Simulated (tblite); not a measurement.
# Geometry relaxation of C2H6Sn (part 1 of 2)

The run: geometry relaxation of C2H6Sn. Method and program: GFN1-xTB, R-SCC (tblite 0.8.0).

The geometry comes from this level: GFN2-xTB.

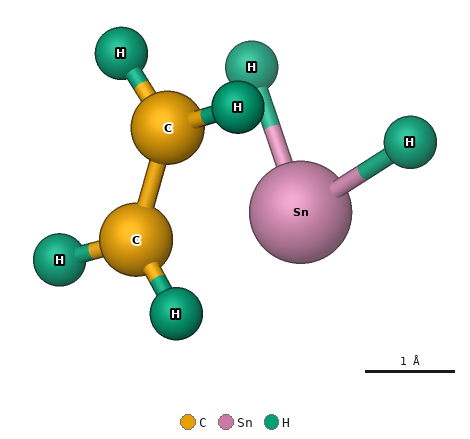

Figure 1. The starting structure (ball-and-stick view, seen at a tilt). Sticks mark near contacts. Bond lengths as drawn: C–C 1.33 Å, C–H 1.07 to 1.08 Å and H–Sn 1.79 Å.

The input (run.py)
```python
import json
import numpy as np
from tblite.interface import Calculator
from tblite.interface import symbols_to_numbers
from scipy.optimize import minimize

symbols = list(map(str, np.loadtxt("input.xyz", skiprows=2, usecols=0, dtype=str, ndmin=1)))
numbers = np.array(symbols_to_numbers(symbols))
positions = np.loadtxt("input.xyz", skiprows=2, usecols=(1, 2, 3), ndmin=2) / 0.529177210903

tb = Calculator("GFN1-xTB", numbers, positions, charge=0, uhf=0)
tb.set("verbosity", 0)
tb.set("accuracy", 0.01)
last, frames, energies, grads = [None], [], [], []

def fun(x):
    tb.update(x.reshape(-1, 3))
    last[0] = tb.singlepoint(last[0])
    return float(last[0].get('energy')), last[0].get('gradient').ravel()

def show(x):
    e, g = fun(x)
    frames.append(x.reshape(-1, 3).tolist())
    energies.append(e)
    grads.append(g.reshape(-1, 3).tolist())
    print(f"{len(energies) - 1:4d} {e:16.9f} {np.abs(g).max():12.3e} {np.linalg.norm(g):12.3e}")

print("step      energy/Eh       max grad     grad norm")
show(positions.ravel())
opt = minimize(fun, positions.ravel(), jac=True, method="BFGS", callback=show, options={"gtol": 3e-05, "maxiter": 500})
print("converged:", opt.success, "-", opt.message)
fun(opt.x)
res = last[0]
final = opt.x.reshape(-1, 3)
print("final geometry (angstrom)")
for s, p in zip(symbols, final * 0.529177210903):
    print(f"{s:<2} {p[0]:12.6f} {p[1]:12.6f} {p[2]:12.6f}")
print(f"Total energy: {res.get('energy') * 627.5095:.8f} kcal/mol")
eps = np.atleast_2d(res.get("orbital-energies")) * 27.211386
occ = np.atleast_2d(res.get("orbital-occupations"))
filled = occ.sum(axis=0) if eps.shape[0] == 1 else occ[0]
homo = np.nonzero(filled > 0.5)[0].max()
print(f"HOMO {eps[0, homo]:.4f} eV")
if homo + 1 < eps.shape[1]:
    print(f"LUMO {eps[0, homo + 1]:.4f} eV, gap {eps[0, homo + 1] - eps[0, homo]:.4f} eV")
mu = res.get("dipole") * 2.541746
print(f"dipole: {np.linalg.norm(mu):.4f} D, components " + " ".join(f"{c:.4f}" for c in mu))
q = res.get("charges")
print("Charges:", " ".join(f"{s}{i + 1}={c:+.4f}" for i, (s, c) in enumerate(zip(symbols, q))))
out = {k: np.asarray(res.get(k)).tolist() for k in ("energy", "gradient", "charges", "dipole", "orbital-energies", "orbital-occupations")}
out.update(symbols=symbols, positions=(positions * 0.529177210903).tolist(), final=final.tolist(), frames=frames, step_energies=energies, grads=grads, success=bool(opt.success))
json.dump(out, open("results.json", "w"))
```

File input.xyz
```
9

C     -0.599830     0.533270    -0.930800
C      0.640980     0.618430    -0.448890
Sn    -0.854380    -1.263370     1.120680
H     -0.842280    -0.123310    -1.751290
H     -1.368800     1.227780    -0.634240
H      1.435180    -0.004170    -0.819140
H      0.908920     1.345560     0.296610
H      0.709440    -2.084970     0.825520
H     -0.029230    -0.249220     2.341560
```

Command:
```bash
python run.py
```

What the program printed
```
step      energy/Eh       max grad     grad norm
   0     -9.910445984    1.162e-02    1.992e-02
   1     -9.912151967    1.009e-02    1.826e-02
   2     -9.914101270    9.191e-03    2.106e-02
   3     -9.914442545    7.040e-03    1.653e-02
   4     -9.914911521    4.000e-03    8.200e-03
   5     -9.915049757    2.942e-03    8.108e-03
   6     -9.915134756    3.456e-03    8.382e-03
   7     -9.915280343    3.257e-03    8.755e-03
   8     -9.915513167    3.877e-03    1.017e-02
   9     -9.915795868    5.263e-03    1.170e-02
  10     -9.915955889    4.293e-03    9.824e-03
  11     -9.916095231    3.193e-03    7.028e-03
  12     -9.916181824    2.483e-03    6.836e-03
  13     -9.916278249    3.432e-03    7.955e-03
  14     -9.916391845    3.756e-03    8.315e-03
  15     -9.916496595    2.423e-03    6.011e-03
  16     -9.916540190    1.181e-03    2.750e-03
  17     -9.916549604    8.252e-04    1.840e-03
  18     -9.916554598    5.379e-04    1.640e-03
  19     -9.916559933    5.427e-04    1.418e-03
  20     -9.916563380    5.924e-04    1.190e-03
  21     -9.916565759    5.169e-04    1.093e-03
  22     -9.916567916    3.955e-04    1.070e-03
  23     -9.916570173    4.535e-04    9.589e-04
  24     -9.916571749    3.148e-04    7.301e-04
  25     -9.916572564    2.111e-04    5.853e-04
  26     -9.916573129    2.359e-04    5.493e-04
  27     -9.916573734    2.531e-04    5.133e-04
  28     -9.916574213    1.672e-04    4.089e-04
  29     -9.916574479    1.456e-04    3.351e-04
  30     -9.916574672    1.455e-04    3.491e-04
  31     -9.916574973    1.502e-04    4.269e-04
  32     -9.916575428    2.091e-04    4.894e-04
  33     -9.916575896    1.671e-04    3.943e-04
  34     -9.916576107    8.224e-05    1.997e-04
  35     -9.916576161    5.685e-05    1.238e-04
  36     -9.916576184    5.199e-05    1.180e-04
  37     -9.916576218    4.345e-05    1.158e-04
  38     -9.916576249    3.681e-05    8.891e-05
  39     -9.916576263    1.712e-05    4.514e-05
converged: True - Optimization terminated successfully.
final geometry (angstrom)
C     -0.611260     0.460382    -0.848487
C      0.645663     0.553633    -0.367870
Sn    -0.850956    -1.149085     0.983403
H     -0.846318    -0.180933    -1.683043
H     -1.373991     1.168067    -0.564816
H      1.449272    -0.045388    -0.766187
H      0.920757     1.306066     0.354227
H      0.699276    -1.969987     0.693395
H     -0.032442    -0.142755     2.199388
Total energy: -6222.74581236 kcal/mol
HOMO -11.2068 eV
LUMO -7.6537 eV, gap 3.5531 eV
dipole: 3.0195 D, components -1.8142 1.0563 -2.1704
Charges: C1=-0.0299 C2=-0.0216 Sn3=+0.0901 H4=+0.0367 H5=+0.0369 H6=+0.0413 H7=+0.0414 H8=-0.0972 H9=-0.0977
```

Trajectory as extended XYZ (Å, eV, eV/Å), 23 of the 40 frames kept, from step=0 to step=39
```
9
Properties=species:S:1:pos:R:3:forces:R:3 step=0 energy=-269.67697
C    -0.5998    0.5333   -0.9308   -0.1469  -0.2685   0.2218
C     0.6410    0.6184   -0.4489   -0.0968  -0.2265   0.2479
Sn   -0.8544   -1.2634    1.1207    0.1799   0.5402  -0.5974
H    -0.8423   -0.1233   -1.7513   -0.0576  -0.0904   0.0113
H    -1.3688    1.2278   -0.6342   -0.0990  -0.0122   0.0711
H     1.4352   -0.0042   -0.8191    0.1485  -0.1042  -0.0415
H     0.9089    1.3456    0.2966    0.0627   0.1009   0.1278
H     0.7094   -2.0850    0.8255   -0.0234   0.0769   0.0166
H    -0.0292   -0.2492    2.3416    0.0326  -0.0162  -0.0576
9
Properties=species:S:1:pos:R:3:forces:R:3 step=2 energy=-269.77644
C    -0.6258    0.4899   -0.8926    0.2364   0.1036   0.1400
C     0.6325    0.5805   -0.4059    0.2883   0.0279   0.0172
Sn   -0.8245   -1.1713    1.0192   -0.0003   0.1622  -0.1273
H    -0.8520   -0.1383   -1.7476   -0.0093   0.0261   0.2513
H    -1.3833    1.2226   -0.6228    0.1516  -0.3003   0.0107
H     1.4537   -0.0175   -0.8227   -0.4726   0.2782   0.2980
H     0.9172    1.3571    0.3137   -0.1668  -0.4620  -0.3103
H     0.7059   -2.0716    0.8275   -0.0043   0.1066  -0.1110
H    -0.0238   -0.2515    2.3310   -0.0227   0.0578  -0.1686
9
Properties=species:S:1:pos:R:3:forces:R:3 step=4 energy=-269.79849
C    -0.6198    0.4875   -0.8846    0.0759   0.0297  -0.0416
C     0.6370    0.5773   -0.4012   -0.0573   0.0316  -0.0397
Sn   -0.8212   -1.1555    1.0035   -0.0368   0.0337  -0.0284
H    -0.8531   -0.1390   -1.7375    0.0247  -0.0080   0.2057
H    -1.3801    1.2120   -0.6203    0.0758  -0.1595   0.0765
H     1.4427   -0.0118   -0.8140   -0.0360  -0.0314   0.0804
H     0.9135    1.3446    0.3074   -0.0152  -0.0941   0.0310
H     0.7050   -2.0658    0.8234   -0.0143   0.1148  -0.1249
H    -0.0241   -0.2494    2.3233   -0.0168   0.0832  -0.1589
9
Properties=species:S:1:pos:R:3:forces:R:3 step=5 energy=-269.80225
C    -0.6171    0.4860   -0.8816   -0.0244   0.0292  -0.0882
C     0.6372    0.5757   -0.3991   -0.0571   0.0304  -0.0401
Sn   -0.8198   -1.1471    0.9950   -0.0623  -0.0428   0.0300
H    -0.8533   -0.1398   -1.7306    0.0223  -0.0630   0.1217
H    -1.3782    1.2057   -0.6179    0.0198  -0.0790   0.1037
H     1.4389   -0.0108   -0.8099    0.1012  -0.1291   0.0068
H     0.9123    1.3392    0.3063    0.0318   0.0400   0.1488
H     0.7044   -2.0616    0.8201   -0.0184   0.1174  -0.1313
H    -0.0243   -0.2474    2.3178   -0.0129   0.0969  -0.1513
9
Properties=species:S:1:pos:R:3:forces:R:3 step=7 energy=-269.80852
C    -0.6142    0.4869   -0.8819   -0.0182  -0.0024  -0.0045
C     0.6372    0.5762   -0.3993    0.0444   0.0127   0.0044
Sn   -0.8219   -1.1421    0.9894   -0.0810  -0.0826   0.0366
H    -0.8527   -0.1436   -1.7192   -0.0122  -0.1561  -0.0568
H    -1.3755    1.1961   -0.6111   -0.0968   0.0592   0.1222
H     1.4375   -0.0141   -0.8045    0.1337  -0.1375  -0.0215
H     0.9117    1.3340    0.3103    0.0458   0.0893   0.1675
H     0.7031   -2.0524    0.8107   -0.0150   0.1070  -0.1272
H    -0.0251   -0.2409    2.3057   -0.0007   0.1103  -0.1206
9
Properties=species:S:1:pos:R:3:forces:R:3 step=9 energy=-269.82255
C    -0.6071    0.4890   -0.8818    0.0148  -0.0879   0.1801
C     0.6419    0.5779   -0.3986    0.2258  -0.0395   0.1193
Sn   -0.8332   -1.1339    0.9761   -0.0894  -0.1252   0.0353
H    -0.8520   -0.1647   -1.6920   -0.0461  -0.1813  -0.2706
H    -1.3745    1.1736   -0.5846   -0.1893   0.2161   0.0658
H     1.4411   -0.0308   -0.7904    0.0343   0.0128   0.0033
H     0.9126    1.3241    0.3307    0.0338   0.0218   0.0112
H     0.6987   -2.0198    0.7762   -0.0007   0.0592  -0.1056
H    -0.0275   -0.2154    2.2645    0.0169   0.1239  -0.0389
9
Properties=species:S:1:pos:R:3:forces:R:3 step=11 energy=-269.83070
C    -0.6035    0.4864   -0.8763   -0.0305  -0.1337   0.1642
C     0.6501    0.5774   -0.3942    0.0111  -0.0840   0.0957
Sn   -0.8441   -1.1347    0.9704   -0.0379  -0.0868   0.0480
H    -0.8524   -0.1831   -1.6829    0.0194   0.0458  -0.0844
H    -1.3793    1.1666   -0.5657    0.0070   0.0759  -0.0583
H     1.4465   -0.0417   -0.7819   -0.0114   0.1008   0.0246
H     0.9154    1.3197    0.3449    0.0387  -0.0346  -0.0874
H     0.6958   -1.9967    0.7495    0.0049   0.0206  -0.0853
H    -0.0285   -0.1938    2.2363   -0.0013   0.0959  -0.0171
9
Properties=species:S:1:pos:R:3:forces:R:3 step=12 energy=-269.83305
C    -0.6039    0.4830   -0.8722   -0.0590  -0.1217   0.1066
C     0.6520    0.5756   -0.3914   -0.1003  -0.0853   0.0616
Sn   -0.8469   -1.1376    0.9712   -0.0100  -0.0550   0.0561
H    -0.8522   -0.1858   -1.6849    0.0471   0.1277   0.0274
H    -1.3810    1.1686   -0.5638    0.0944  -0.0100  -0.0879
H     1.4481   -0.0418   -0.7808   -0.0017   0.0886   0.0221
H     0.9170    1.3194    0.3459    0.0407  -0.0331  -0.0784
H     0.6955   -1.9930    0.7438    0.0044   0.0135  -0.0793
H    -0.0285   -0.1885    2.2322   -0.0157   0.0754  -0.0282
9
Properties=species:S:1:pos:R:3:forces:R:3 step=14 energy=-269.83877
C    -0.6077    0.4696   -0.8571   -0.0866  -0.0341  -0.0457
C     0.6521    0.5672   -0.3815   -0.1932  -0.0601   0.0060
Sn   -0.8538   -1.1464    0.9754    0.0500   0.0147   0.0741
H    -0.8497   -0.1863   -1.6877    0.0601   0.1740   0.1684
H    -1.3804    1.1721   -0.5632    0.1678  -0.1261  -0.0829
H     1.4517   -0.0383   -0.7768    0.0239   0.0107  -0.0031
H     0.9226    1.3169    0.3451    0.0222   0.0019  -0.0082
H     0.6949   -1.9829    0.7259    0.0016  -0.0015  -0.0575
H    -0.0297   -0.1719    2.2200   -0.0458   0.0204  -0.0512
9
Properties=species:S:1:pos:R:3:forces:R:3 step=16 energy=-269.84280
C    -0.6112    0.4584   -0.8455    0.0032   0.0251  -0.0400
C     0.6483    0.5586   -0.3727   -0.0328  -0.0240   0.0195
Sn   -0.8593   -1.1516    0.9797    0.0607   0.0332   0.0455
H    -0.8458   -0.1847   -1.6803   -0.0005   0.0259   0.0294
H    -1.3742    1.1670   -0.5611    0.0213  -0.0285  -0.0131
H     1.4541   -0.0367   -0.7705    0.0021  -0.0334  -0.0204
H     0.9272    1.3118    0.3462   -0.0185   0.0205   0.0270
H     0.6938   -1.9694    0.7031    0.0017  -0.0177  -0.0263
H    -0.0329   -0.1532    2.2012   -0.0373  -0.0012  -0.0215
9
Properties=species:S:1:pos:R:3:forces:R:3 step=18 energy=-269.84320
C    -0.6106    0.4592   -0.8466    0.0211   0.0103   0.0019
C     0.6477    0.5578   -0.3719    0.0265  -0.0131   0.0262
Sn   -0.8577   -1.1502    0.9806    0.0261   0.0088   0.0132
H    -0.8457   -0.1845   -1.6781   -0.0118  -0.0116  -0.0277
H    -1.3733    1.1649   -0.5606   -0.0205   0.0170  -0.0010
H     1.4538   -0.0382   -0.7704   -0.0158  -0.0144  -0.0070
H     0.9264    1.3116    0.3475   -0.0212   0.0019   0.0083
H     0.6937   -1.9688    0.7007    0.0076  -0.0171  -0.0203
H    -0.0342   -0.1520    2.1988   -0.0122   0.0182   0.0065
9
Properties=species:S:1:pos:R:3:forces:R:3 step=20 energy=-269.84344
C    -0.6098    0.4597   -0.8469    0.0034  -0.0018   0.0064
C     0.6481    0.5561   -0.3696    0.0086   0.0002   0.0020
Sn   -0.8554   -1.1494    0.9825   -0.0055  -0.0085  -0.0191
H    -0.8461   -0.1844   -1.6785   -0.0006  -0.0009  -0.0129
H    -1.3735    1.1650   -0.5609   -0.0049   0.0104  -0.0028
H     1.4532   -0.0397   -0.7709   -0.0138  -0.0048   0.0080
H     0.9252    1.3119    0.3487   -0.0112  -0.0124   0.0023
H     0.6942   -1.9694    0.6978    0.0125  -0.0127  -0.0114
H    -0.0358   -0.1500    2.1979    0.0117   0.0305   0.0275
9
Properties=species:S:1:pos:R:3:forces:R:3 step=21 energy=-269.84350
C    -0.6097    0.4595   -0.8465   -0.0069  -0.0013  -0.0022
C     0.6482    0.5553   -0.3686   -0.0076   0.0048  -0.0094
Sn   -0.8547   -1.1495    0.9829   -0.0075  -0.0081  -0.0202
H    -0.8462   -0.1841   -1.6791    0.0048   0.0067   0.0012
H    -1.3736    1.1654   -0.5613    0.0060   0.0009  -0.0036
H     1.4528   -0.0400   -0.7710   -0.0076  -0.0069   0.0105
H     0.9247    1.3119    0.3489   -0.0064  -0.0127   0.0062
H     0.6946   -1.9699    0.6965    0.0117  -0.0099  -0.0079
H    -0.0361   -0.1486    2.1981    0.0134   0.0266   0.0254
```

Timing: the tblite run behind this (9 atoms in its input) took 1.2 s of wall time on one thread of Intel Xeon at 2.7 GHz. The host was shared with other jobs, which can slow a run.
